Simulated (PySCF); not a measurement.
# CuI2 (CuI2): the cost of one run

Programs: PySCF 2.14.0, with routines of our own; each step states its level. All values are computed. Atoms count from 0.

## 1. The starting structure

3 atoms, charge 0, states of the metal's open shell are computed; geometry from: model start, shaken.

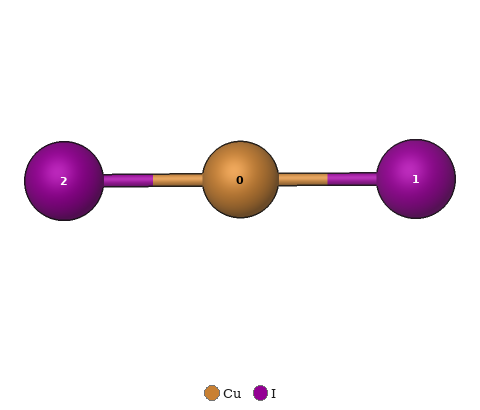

The starting geometry (copper orange, iodine purple); sticks join atoms by distance alone.

## 2. Optimising the geometry at PBE0-D3(BJ)/def2-TZVP

What the job is given:

```
{"job": {"xc": "PBE0", "basis": "def2-TZVP", "d3": "d3bj", "grid": 1, "maxiter": 45, "kind": "geom"}, "charge": 0, "metal": "Cu", "open_shell": "d9"}
Cu     0.000020     0.004480    -0.004110
I     -0.013360    -0.006820     2.535130
I      0.000900     0.020100    -2.557380
```

Run with:

```bash
> OMP_NUM_THREADS=1 python lf_run.py task.json out
```

This one command runs all jobs of the session in turn.

**Question.** How long does this first job take on 1 thread of Arm Neoverse V2, shared host, and how much memory does it need?

About 68 s, with a peak of 0.53 GiB.
